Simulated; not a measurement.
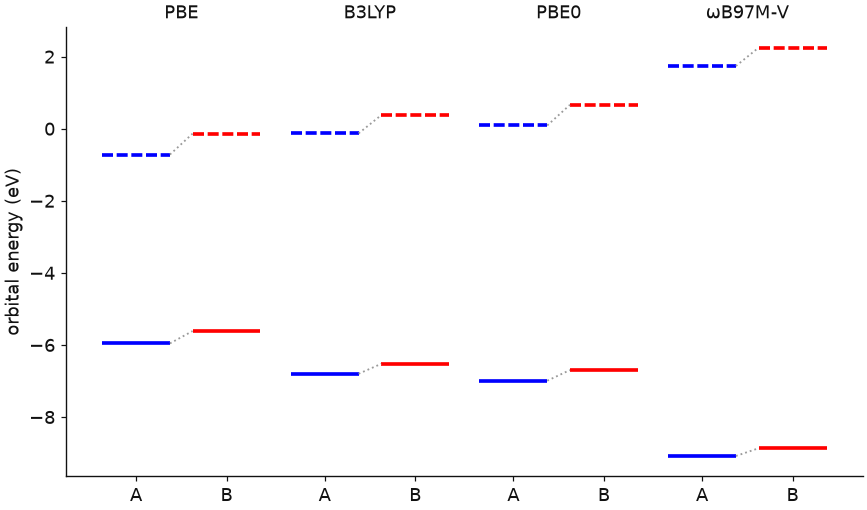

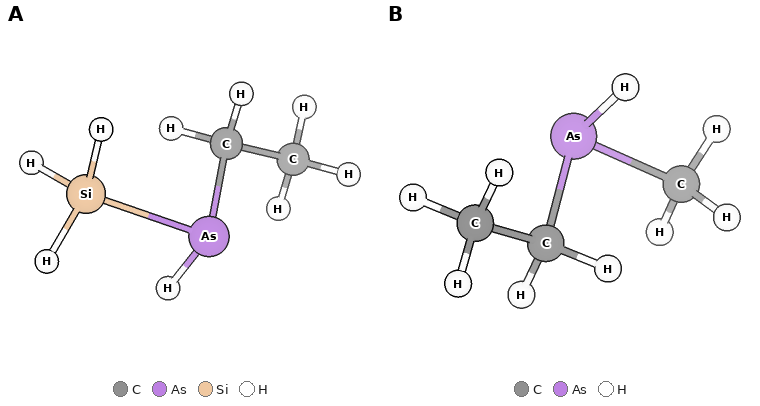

One change: A, C₂H₉AsSi (SMILES CC[AsH][SiH3]), becomes B, C₃H₉As (SMILES CC[AsH]C). SiH₃ on As is replaced by CH₃. HOMO (solid) and LUMO (dashed) computed in def2-TZVPP at PBE0-D4/def2-TZVP geometries, both minima by their frequencies, gas phase. Empty levels above zero depend strongly on the basis.

> What does the change do to HOMO and LUMO?

PBE: the HOMO rises by 0.34 eV, the LUMO rises by 0.58 eV, and the separation goes from 5.24 to 5.48 eV. B3LYP: the HOMO rises by 0.28 eV, the LUMO rises by 0.51 eV, and the separation goes from 6.67 to 6.90 eV. PBE0: the HOMO rises by 0.30 eV, the LUMO rises by 0.57 eV, and the separation goes from 7.08 to 7.36 eV. ωB97M-V: the HOMO rises by 0.21 eV, the LUMO rises by 0.51 eV, and the separation goes from 10.82 to 11.11 eV.

> Do the functionals agree on the effect?

They agree on the direction for both levels; the HOMO shift lies between 0.21 and 0.34 eV and the LUMO shift between 0.51 and 0.58 eV, while the separations themselves differ by up to 5.6 eV between functionals.

Known limits of this run: one conformer of each flexible molecule.
